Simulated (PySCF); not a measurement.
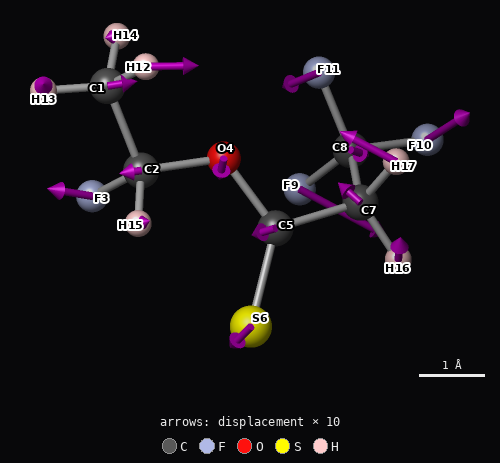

A relaxation of C5H6F4OS. The starting structure is drawn; purple arrows show the displacements, 10 times their true length. The two geometries are superimposed by the best rigid fit.

Style: ball-and-stick. Shown at a tilt.

The start comes from GFN2-xTB. Its atoms were then displaced at random by about 0.01 Å.

Method: PBE0-D3(BJ)/def2-SVP geometry optimisation, gas phase (PySCF). 

What happened in the run?

The atom that moves furthest after the best rigid fit is F9 (0.16 Å). Largest moves by element: F 0.16 Å, H 0.10 Å, S 0.07 Å, O 0.06 Å, C 0.05 Å. Some distances before and after: C1–H13 1.028 → 1.098 Å, C2–O4 1.373 → 1.413 Å, O4–C5 1.370 → 1.333 Å, C8–F9 1.360 → 1.333 Å. Among the angles between lasting bonds that change: F9–C8–F10 105.1° → 107.8°, C2–C1–H14 107.0° → 109.6°, O4–C2–H15 111.0° → 108.4°. After 6 geometry steps the energy has fallen by 5.32 kcal/mol. Cost: 77 s on 2 threads of Intel(R) Xeon(R) Platinum 8488C, with other jobs on the host.
